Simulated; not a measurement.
```sh
dft run in.yaml --threads 2 --pin off --events-out ev --progress --plain --max-ram 4352MiB
```

```yaml
crystal:
  periodic: [false, false, false]
  atoms:
    - {symbol: F, position_ang: [0.418837, 0.000552, 1.465109]}
    - {symbol: C, position_ang: [0.259978, 0.290839, 0.203794]}
    - {symbol: Si, position_ang: [0.736866, -1.010416, -1.129984]}
    - {symbol: Br, position_ang: [-1.490187, -0.634662, -0.571256]}
    - {symbol: H, position_ang: [0.074505, 1.353686, 0.032336]}
basis:
  gaussian: {orbitals: def2-TZVPP}
total_charge: 1
hamiltonian: {xc: pbe, dispersion: d4}
```

What structure does this define?

Formula CHBrFSi⁺. The point group is C1.

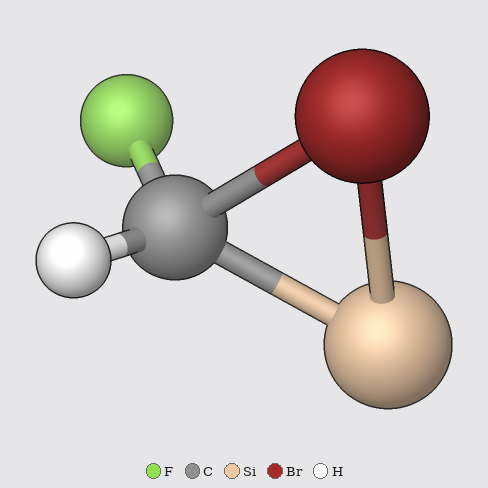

A run of the PBE-D4/def2-TZVPP calculation behind this (5 atoms in its input) took 2.4 s of wall time on 2 threads of Intel Xeon Platinum 8259CL. The host was shared, and the program was a development build.
